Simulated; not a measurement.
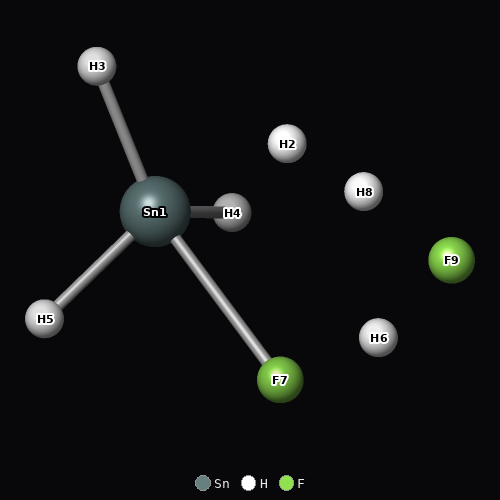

The system is the reacting system F2H6Sn (fragments H₄Sn + FH + FH where the first distance is long, FH₃Sn + H₂ + FH where the second is long); the picture shows the reference structure. Coordinates scanned: (1) distance H2–H8 (bond that forms); (2) distance H8–F9 (bond that breaks). Relaxed at each point: all other coordinates. Grid: 7 × 7 points. Points are written as (first, second). Energies are in kJ/mol, from a guessed transition structure relaxed with its forming and breaking bonds held. Energies and slopes of some neighbouring points disagree (a jump in structure or state, or too coarse a mesh). The reference is spin-restricted, so regions where a bond is pulled apart into radicals lie too high. Computed with RKS r2SCAN0-D4/def2-SVP.

Its coordinates:

```
atom    x (Å)    y (Å)    z (Å)
  Sn  -0.4047   0.1916  -1.1465
   H   0.8483  -1.1901   0.1003
   H  -0.1362  -1.1052  -2.2355
   H  -1.9832   0.1479  -0.5444
   H   0.2345   1.6087  -1.8134
   H   0.2626   0.5251   1.6633
   F   0.1435   1.3462   0.8015
   H   0.6349  -0.9619   1.0288
   F   0.4002  -0.5622   2.1460
```

Range: distance H2–H8 (bond that forms) from 0.666 to 1.866 Å; distance H8–F9 (bond that breaks) from 0.819 to 2.319 Å.

**What will the energy surface look like?**

The lowest grid point is at (0.794 Å, 2.319 Å), −151 kJ/mol from a guessed transition structure relaxed with its forming and breaking bonds held. It lies on the edge of the grid, but the force there points inwards, so the minimum lies inside the range. Some other grid points that lie below all their computed neighbours, which need not make them true minima: (1.389 Å, 0.979 Å) (25 kJ/mol higher). The energy also falls towards the edge at (1.866 Å, 2.319 Å) (3.1 kJ/mol above the lowest), where a further well may lie outside the range. The highest grid point, (0.666 Å, 0.819 Å), lies 408 kJ/mol above the lowest.

```
second ↓, first →  0.666  0.794  0.970  1.171  1.389  1.621  1.866
            2.319   −136   −151   −101     −9     94    194   −148
            2.013   −133   −150   −102    −13     88    185   −142
            1.723   −118   −139    −97    −14     81    173   −126
            1.450    −72   −104    −76     −7     68    102    −85
            1.199     32    −19    −56    −58    −46    −31    −18
            0.979    111     −8    −84   −117   −126   −126   −122
            0.819    256    108      2    −53    −76    −85    −87
```

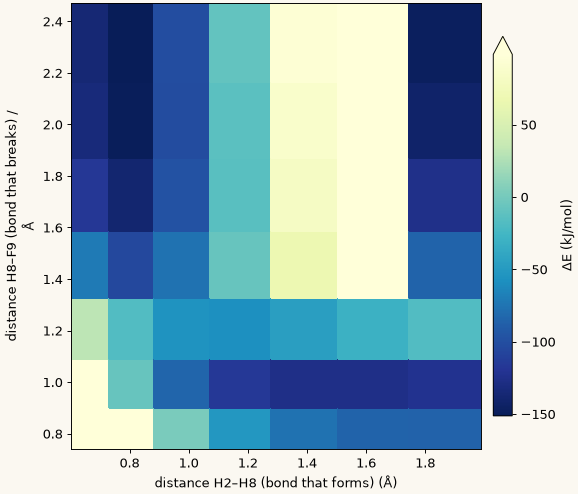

Drawn: one coloured cell a grid point, one colour for all values above the top of the scale.

Each point was launched as `dft run input.yaml --threads 1 --pin off --max-ram 2560MiB --backend cpu --events-out ev --progress --plain --runs-dir out`. Time for the 49 points that were run: 22 min on 1 thread of Arm Neoverse V2, on a shared host.
